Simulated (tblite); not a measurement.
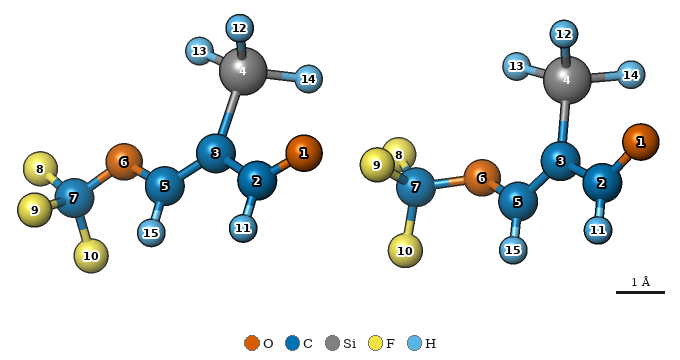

Two geometries of C4H5F3O2Si, drawn at one scale. One is the start of a relaxation, the other its converged end. The picture is a ball-and-stick view, seen at a tilt.

The calculation used GFN2-xTB geometry optimisation, gas phase in tblite 0.8.0. 

> Which one is relaxed?

The left one is the relaxed one. F9 moves most after the best rigid fit: 0.94 Å. Largest moves by element: F 0.94 Å, H 0.59 Å, O 0.52 Å, C 0.43 Å, Si 0.38 Å. Among the contacts that change: O6–C7 1.408 → 1.325 Å, C3–Si4 1.831 → 1.903 Å, C7–F8 1.390 → 1.323 Å, O1–C2 1.254 → 1.204 Å. Bond angles that change, for instance: C5–O6–C7 125.9° → 116.6°, O6–C5–H15 123.6° → 115.0°, Si4–C3–C5 118.8° → 127.1°. Among other motions, groups turn about C5–O6 by about 40°. After 118 geometry steps the energy has fallen by 0.826 eV. The run took 1.9 s on 1 thread of Intel(R) Xeon(R) Processor @ 2.70GHz, with other jobs on the host.
